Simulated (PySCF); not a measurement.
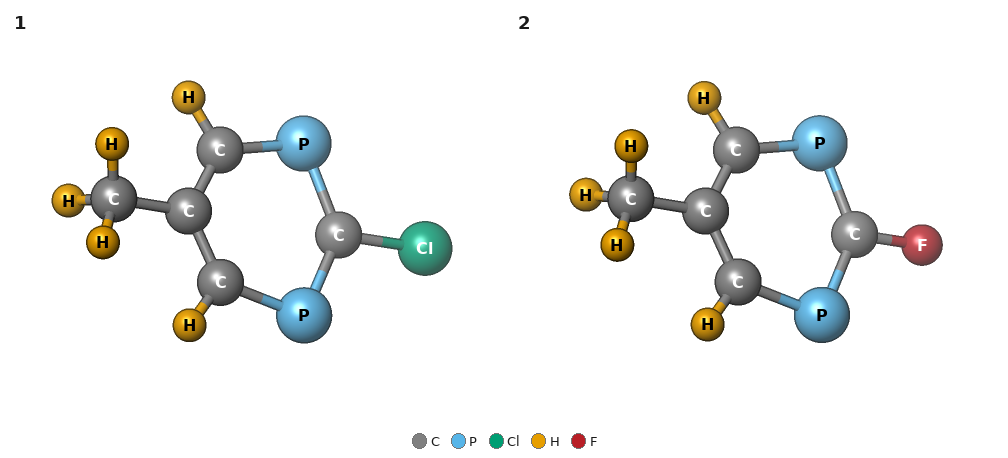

2 molecules with one skeleton, seen from the same side and at one scale. Charge 0, singlet. Computed geometries: GFN2-xTB optimisations, one conformation each. Properties computed with PySCF 2.14.0.

One atom differs, called X below: Cl in panel 1, F in panel 2. Their formulas are C5H5ClP2 (`Cc1cpc(Cl)pc1`), C5H5FP2 (`Cc1cpc(F)pc1`).

### In which is the length of X–C larger (GFN2-xTB)?

In panel 1 (X = Cl).

### In which is the Hirshfeld charge of X higher (PBE0/pcSseg-1)?

In panel 1 (X = Cl).

Give the values. With GFN2-xTB: length of X–C (Å), mean angle P–C–X (°). With PBE0/pcSseg-1: dipole moment (D), HOMO energy (Kohn–Sham orbital) (eV), HOMO–LUMO gap (eV), Hirshfeld charge of X (e), GIAO shielding of the C bonded to X (ppm).

```
                                 quantity  1 (Cl)  2 (F)   2 − 1
                        length of X–C (Å)   1.746  1.364  −0.382
                     mean angle P–C–X (°)   113.9  113.3    −0.6
                        dipole moment (D)    3.61   3.60   −0.01
     HOMO energy (Kohn–Sham orbital) (eV)   −7.24  −7.37   −0.13
                       HOMO–LUMO gap (eV)    4.95   5.10   +0.15
                Hirshfeld charge of X (e)   −0.04  −0.10   −0.06
GIAO shielding of the C bonded to X (ppm)   −32.2  −65.4   −33.2
```

The geometry is semi-empirical. Around P such bond lengths and angles can be off by a tenth of an ångström or more and by several degrees, and values that hang on the shape move with them.

Run times: 3 timed runs behind this (inputs of 13 atoms) took 71 s to 1.7 min of wall time each, on one thread (processor not recorded).
